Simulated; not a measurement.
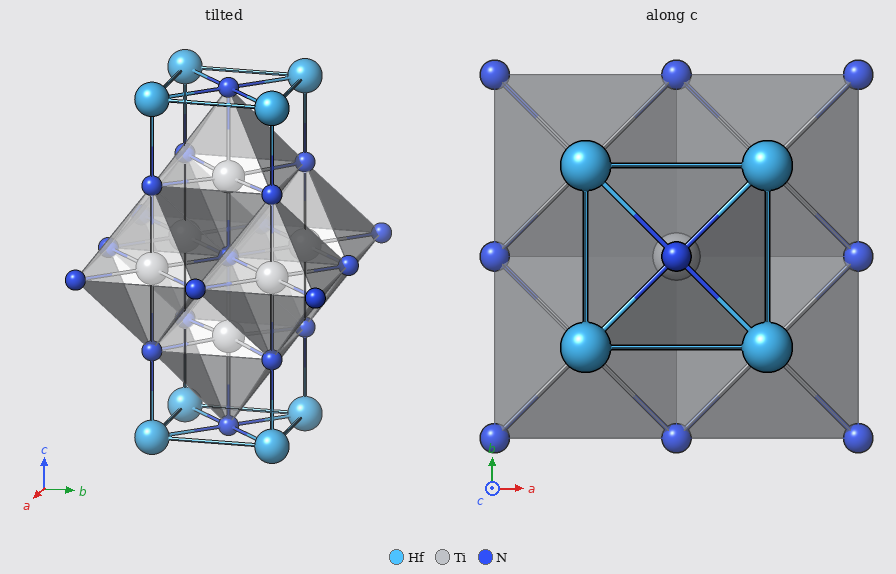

View slightly off an axis and along the c axis, drawn as a polyhedral model. The edges of the conventional unit cell are marked. A few atoms beyond the faces are included.

HfTi₃N₄, space group P4/mmm (No. 123), a = 3.074 Å, b = 3.074 Å, c = 8.676 Å, α = 90.00°, β = 90.00°, γ = 90.00°. The initial geometry was a structure type filled with these elements by a generator (whether the compound takes this form wasn't checked). Earlier steps of the study, as a rule a relaxation of our own, may have changed the cell and positions, so they can lie some per cent off the listed ones. It went into a calculation with the program.

This one geometry was computed with an electronic-structure code (DFT, plane waves, PAW) at three levels of theory: PBE, r2SCAN and PBE with spin-orbit coupling.

Question: Which level gives the highest pressure at this volume, and what does that say about its equilibrium volume?

Answer: Highest: PBE (0.0 GPa) and PBE with spin-orbit coupling (-0.1 GPa), which points to the largest equilibrium volume. Lowest, with the smallest volume: r2SCAN (-3.3 GPa). Levels within 0.5 GPa of each other can't be told apart.

Question: How does the band gap change with the level of theory?

Answer: All levels give a metal.

Question: Collect the results in a table.

Answer:
| level | cutoff (eV) | k-mesh of the run's cell | gap (eV) | pressure (GPa) |
| --- | --- | --- | --- | --- |
| PBE | 420 | 12×12×6 | metal | 0.0 |
| r2SCAN | 500 | 12×12×6 | metal | -3.3 |
| PBE with spin-orbit coupling | 420 | 12×12×6 | metal | -0.1 |

Gaps are taken on the k-mesh, the band path or extra points of each run.

Wall-clock times with 8 atoms in the input: PBE single point, 27 s; r2SCAN single point, 31 s; PBE single point with spin-orbit coupling, 58 s. They ran on 4 threads of Intel Xeon 6975P-C (Granite Rapids). Launch command: `dft run input.yaml --threads 4 --pin off --max-ram 8192MiB --backend cpu --events-out ev --progress --plain --runs-dir out`. The times give a sense of scale, and aren't a controlled comparison. The hosts were shared with other jobs. The program was a development build.
